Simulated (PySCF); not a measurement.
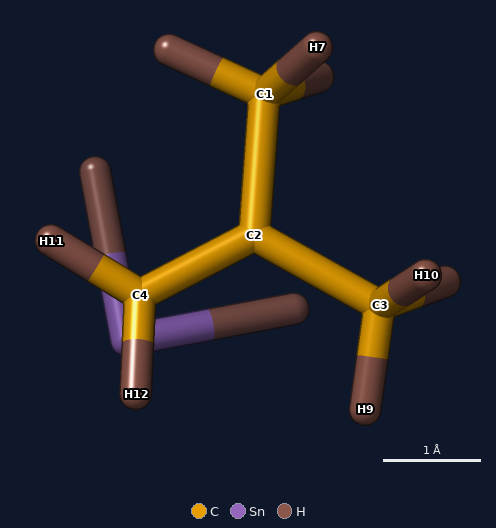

*The input geometry (stick view, seen at a tilt; atoms are numbered from 1 in the order of the input). Sticks mark near contacts.*

# Geometry relaxation of C4H10Sn

- system: C4H10Sn
- method: PBE0-D3(BJ)/def2-SVP geometry optimisation from the GFN2-xTB point and Hessian, gas phase (PySCF 2.14.0)

### The program's output
```
step      E/eV     max force
  0    -10133.38677   0.8814
  1    -10133.45133   0.3632
  2    -10133.46894   0.2740
  3    -10133.46924   0.1992
  4    -10133.47152   0.1100
  5    -10133.47276   0.0547
  6    -10133.47354   0.0130
```

### Trajectory as extended XYZ (Å, eV, eV/Å), 7 frames, from step=0 to step=6
```
15
Properties=species:S:1:pos:R:3:forces:R:3 step=0 energy=-10133.38677
C    -0.2066   -0.4839    1.3825    0.1130   0.2140  -0.2020
C    -0.4332    0.2507    0.1078   -0.2920  -0.8260   0.0970
C    -1.3331   -0.4205   -0.8744    0.2720   0.2150   0.0730
C     0.0561    1.4821   -0.1090    0.1730   0.4160  -0.1630
Sn    2.2979    0.3869   -1.1491   -0.0080  -0.1760   0.1250
H     0.4503    0.0718    2.0436    0.2640   0.1530   0.3480
H    -1.1600   -0.6548    1.8820   -0.4010  -0.0910   0.2130
H    -1.0328   -1.4541   -1.0217    0.0640  -0.4430  -0.1020
H    -1.3269    0.0925   -1.8321   -0.0600   0.1470  -0.4060
H    -2.3524   -0.4217   -0.4869   -0.4190  -0.0190   0.1580
H     0.5663    2.0243    0.6704    0.3830   0.2440   0.4400
H    -0.2498    2.0573   -0.9690   -0.0810   0.2370  -0.5040
H     1.6509   -1.2737   -1.3980   -0.0990   0.2050  -0.0340
H     0.2419   -1.4525    1.1771    0.1520  -0.4360   0.0090
H     2.8385   -0.1486    0.4778   -0.0600   0.1600  -0.0520
15
Properties=species:S:1:pos:R:3:forces:R:3 step=1 energy=-10133.45133
C    -0.1990   -0.4946    1.3892    0.0540   0.0110  -0.0370
C    -0.4125    0.2262    0.1009   -0.1060  -0.3460   0.0310
C    -1.3259   -0.4337   -0.8795    0.0960   0.0440   0.0080
C     0.0834    1.4662   -0.1226    0.1150   0.2200  -0.0900
Sn    2.3039    0.4252   -1.1350   -0.0910  -0.0710   0.1060
H     0.4960    0.0398    2.0413    0.1000   0.0430   0.1370
H    -1.1627   -0.6068    1.9075   -0.1180  -0.0230   0.0560
H    -1.0529   -1.4828   -1.0274    0.0220  -0.1780  -0.0400
H    -1.3196    0.0739   -1.8473   -0.0280   0.0650  -0.1790
H    -2.3512   -0.4138   -0.4850   -0.1640  -0.0040   0.0650
H     0.6002    2.0103    0.6641    0.1750   0.0980   0.1800
H    -0.2242    2.0398   -0.9932   -0.0320   0.1030  -0.2210
H     1.5992   -1.1925   -1.4248   -0.0560   0.0880  -0.0220
H     0.1945   -1.5017    1.2071    0.0310  -0.1210   0.0220
H     2.7780   -0.0996    0.5061    0.0020   0.0720  -0.0180
15
Properties=species:S:1:pos:R:3:forces:R:3 step=2 energy=-10133.46894
C    -0.1845   -0.5140    1.3818   -0.0070  -0.1660   0.1440
C    -0.3890    0.2047    0.0867   -0.0280  -0.0920  -0.0010
C    -1.3161   -0.4442   -0.8933   -0.0030  -0.0200  -0.0030
C     0.1026    1.4582   -0.1326    0.0420   0.0570  -0.0330
Sn    2.2637    0.4496   -1.1148   -0.0320   0.0010   0.0180
H     0.5711   -0.0197    2.0128   -0.1180  -0.0900  -0.0530
H    -1.1517   -0.5408    1.9298    0.2080  -0.0090  -0.1030
H    -1.0713   -1.5059   -1.0386    0.0050   0.0070   0.0030
H    -1.3065    0.0585   -1.8688   -0.0060   0.0100  -0.0250
H    -2.3443   -0.3987   -0.4929   -0.0050   0.0000   0.0000
H     0.6226    1.9992    0.6624    0.0260   0.0190   0.0270
H    -0.2172    2.0372   -1.0020   -0.0020   0.0160  -0.0260
H     1.5302   -1.1511   -1.3700   -0.0190  -0.0010  -0.0120
H     0.1242   -1.5642    1.2123   -0.0650   0.2600   0.0570
H     2.7733   -0.0129    0.5285    0.0040   0.0080   0.0060
15
Properties=species:S:1:pos:R:3:forces:R:3 step=3 energy=-10133.46924
C    -0.1764   -0.5148    1.3891    0.0080   0.1130  -0.1020
C    -0.3762    0.2010    0.0887    0.0380   0.0760   0.0150
C    -1.3079   -0.4464   -0.8906   -0.1130  -0.1030  -0.0250
C     0.1199    1.4581   -0.1357   -0.0310  -0.0130   0.0120
Sn    2.2411    0.4551   -1.1084   -0.0040  -0.0280  -0.0390
H     0.5059    0.0151    2.0619    0.0500   0.0670   0.0240
H    -1.1516   -0.6229    1.8872   -0.1270  -0.0060   0.0610
H    -1.1016   -1.5264   -0.9975   -0.0260   0.1970   0.0140
H    -1.2629    0.0260   -1.8850   -0.0070  -0.0570   0.1100
H    -2.3459   -0.3478   -0.5090    0.1660  -0.0160  -0.0650
H     0.6403    2.0019    0.6620   -0.0630  -0.0270  -0.0600
H    -0.2004    2.0351   -1.0101    0.0120  -0.0280   0.0780
H     1.4585   -1.1169   -1.4046    0.0420   0.0060   0.0070
H     0.2146   -1.5250    1.2295    0.0480  -0.1550  -0.0470
H     2.7496   -0.0362    0.5236    0.0070  -0.0260   0.0170
15
Properties=species:S:1:pos:R:3:forces:R:3 step=4 energy=-10133.47152
C    -0.1843   -0.5022    1.3899    0.0000   0.0590  -0.0670
C    -0.3835    0.2113    0.0887    0.0170   0.0680  -0.0010
C    -1.3106   -0.4416   -0.8903    0.0220   0.0550  -0.0070
C     0.1171    1.4640   -0.1395   -0.0150  -0.0360   0.0200
Sn    2.2514    0.4289   -1.1059    0.0120   0.0010  -0.0150
H     0.4997    0.0299    2.0600    0.0470   0.0450   0.0200
H    -1.1598   -0.6079    1.8909   -0.0860   0.0000   0.0380
H    -1.0362   -1.4896   -1.0636    0.0090  -0.0680  -0.0010
H    -1.3358    0.0807   -1.8565    0.0190   0.0000   0.0150
H    -2.3306   -0.4371   -0.4707   -0.0440   0.0080   0.0170
H     0.6407    2.0081    0.6543   -0.0270  -0.0170  -0.0320
H    -0.1965    2.0392   -1.0160    0.0070  -0.0180   0.0330
H     1.4814   -1.1482   -1.4019    0.0140   0.0100   0.0060
H     0.2052   -1.5148    1.2308    0.0310  -0.1020  -0.0270
H     2.7487   -0.0650    0.5313   -0.0040  -0.0060   0.0010
15
Properties=species:S:1:pos:R:3:forces:R:3 step=5 energy=-10133.47276
C    -0.1831   -0.5048    1.3894   -0.0040  -0.0410   0.0340
C    -0.3870    0.2104    0.0922   -0.0160  -0.0520  -0.0060
C    -1.3104   -0.4449   -0.8875    0.0230  -0.0040   0.0150
C     0.1046    1.4638   -0.1323    0.0240   0.0090  -0.0130
Sn    2.2613    0.4450   -1.1090   -0.0130   0.0120   0.0220
H     0.5221    0.0201    2.0462   -0.0040  -0.0140   0.0070
H    -1.1568   -0.5900    1.9061    0.0310   0.0010  -0.0140
H    -1.0675   -1.5079   -1.0194    0.0020  -0.0200  -0.0050
H    -1.2908    0.0474   -1.8674   -0.0090   0.0150  -0.0450
H    -2.3406   -0.3910   -0.4952   -0.0250   0.0010   0.0090
H     0.6205    2.0105    0.6613    0.0310   0.0180   0.0340
H    -0.2126    2.0386   -1.0050   -0.0060   0.0190  -0.0420
H     1.5122   -1.1366   -1.4259   -0.0220  -0.0010  -0.0050
H     0.1854   -1.5292    1.2244   -0.0140   0.0450   0.0110
H     2.7499   -0.0754    0.5236    0.0000   0.0130  -0.0040
15
Properties=species:S:1:pos:R:3:forces:R:3 step=6 energy=-10133.47354
C    -0.1820   -0.5067    1.3897    0.0000  -0.0070   0.0050
C    -0.3833    0.2075    0.0905   -0.0010  -0.0130   0.0000
C    -1.3089   -0.4461   -0.8888    0.0070   0.0010   0.0040
C     0.1112    1.4614   -0.1348    0.0010   0.0090  -0.0020
Sn    2.2548    0.4482   -1.1064   -0.0060  -0.0060   0.0020
H     0.5206    0.0180    2.0492   -0.0010  -0.0030   0.0010
H    -1.1565   -0.5929    1.9031    0.0080   0.0010  -0.0030
H    -1.0688   -1.5100   -1.0217    0.0010  -0.0080   0.0000
H    -1.2911    0.0462   -1.8699   -0.0010   0.0040  -0.0110
H    -2.3389   -0.3902   -0.4946   -0.0080   0.0020   0.0030
H     0.6275    2.0078    0.6602    0.0030   0.0030   0.0060
H    -0.2065    2.0368   -1.0083   -0.0020   0.0030  -0.0050
H     1.4930   -1.1289   -1.4197    0.0020   0.0030  -0.0010
H     0.1880   -1.5297    1.2267   -0.0040   0.0100   0.0020
H     2.7481   -0.0655    0.5261    0.0010   0.0020   0.0000
```

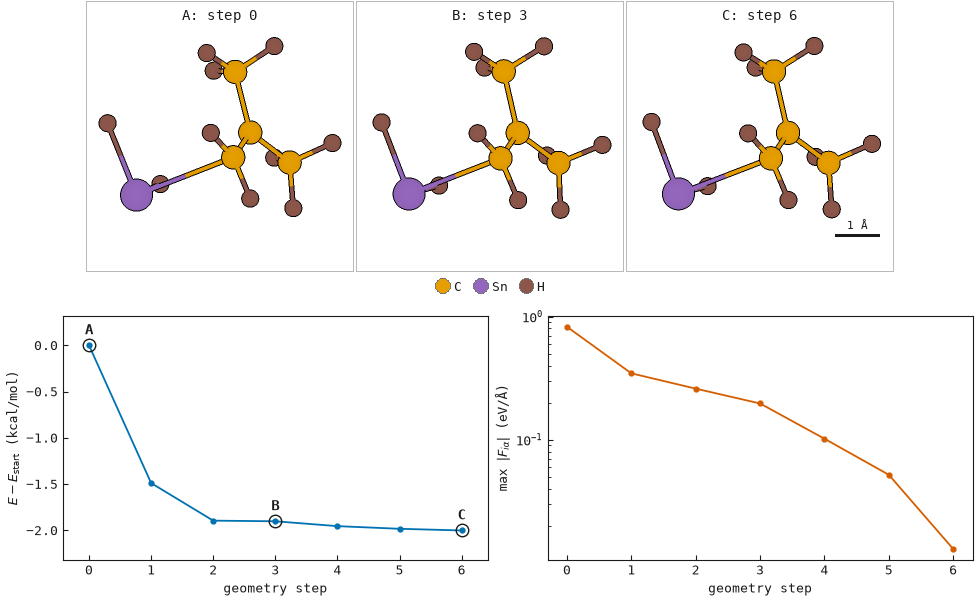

*Frames of the relaxation (ball-and-stick view, seen at a tilt) above the curves, on which the letters mark them (steps are counted from 0).*

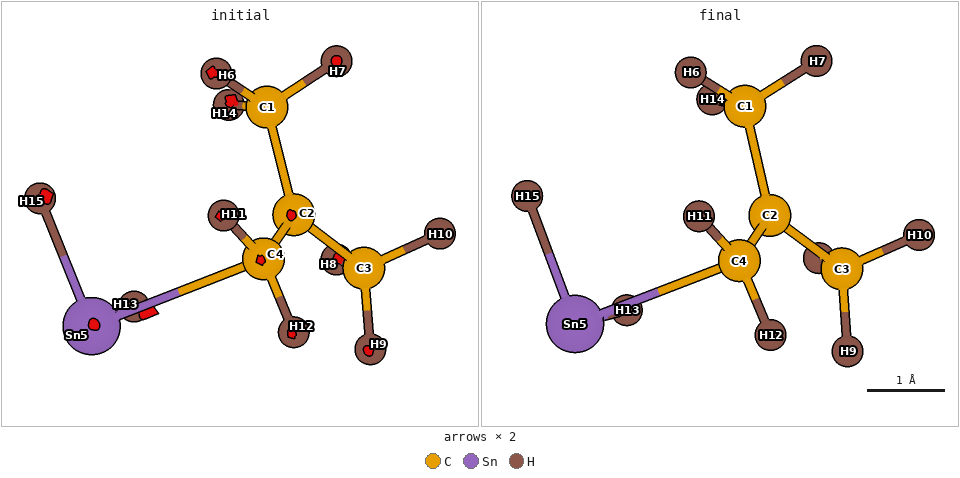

*Before (left) and after (right) the relaxation, at one scale (ball-and-stick view, seen at a tilt). The red arrows give the displacements, magnified 2 times.*

H13 moves most after the best rigid fit: 0.22 Å. Largest moves by element: H 0.22 Å, Sn 0.09 Å, C 0.07 Å. Among the contacts that change: C4–Sn5 2.703 → 2.562 Å, C2–C4 1.343 → 1.367 Å, Sn5–H13 1.799 → 1.779 Å, C4–H11 1.078 → 1.094 Å. Among the angles that change: C4–Sn5–H13 97.4° → 93.4°, H13–Sn5–H15 87.6° → 91.4°. After 6 geometry steps the energy has fallen by 2.00 kcal/mol. Largest force component: 0.83 eV/Å at the start, 0.013 eV/Å at the end. (Atoms are counted from 1 in the order of the input.)

This output came from the following input.

### Input
```
{"job": {"xc": "PBE0", "basis": "def2-SVP", "kind": "refine"}, "charge": 0, "multiplicity": 1}
C     -0.206607    -0.483875     1.382533
C     -0.433151     0.250690     0.107802
C     -1.333109    -0.420468    -0.874359
C      0.056112     1.482076    -0.108971
Sn     2.297859     0.386914    -1.149060
H      0.450300     0.071836     2.043631
H     -1.159979    -0.654751     1.882012
H     -1.032829    -1.454132    -1.021716
H     -1.326934     0.092456    -1.832059
H     -2.352374    -0.421673    -0.486880
H      0.566338     2.024289     0.670390
H     -0.249842     2.057329    -0.968994
H      1.650924    -1.273719    -1.397951
H      0.241920    -1.452532     1.177135
H      2.838503    -0.148601     0.477812
```

The first line tells a small driver script what to run in PySCF; the rest is the geometry in Å.

Run as:
```bash
OMP_NUM_THREADS=1 python <driver script> task.json out
```

### Key numbers

```tsv
quantity	value
outcome	converged
total energy	−372.398287 hartree
hardware	1 CPU thread, shared host
wall time	2.1 min
peak memory	0.58 GiB
```

Hardware: one thread of Arm Neoverse N1. The machine was shared with other jobs.
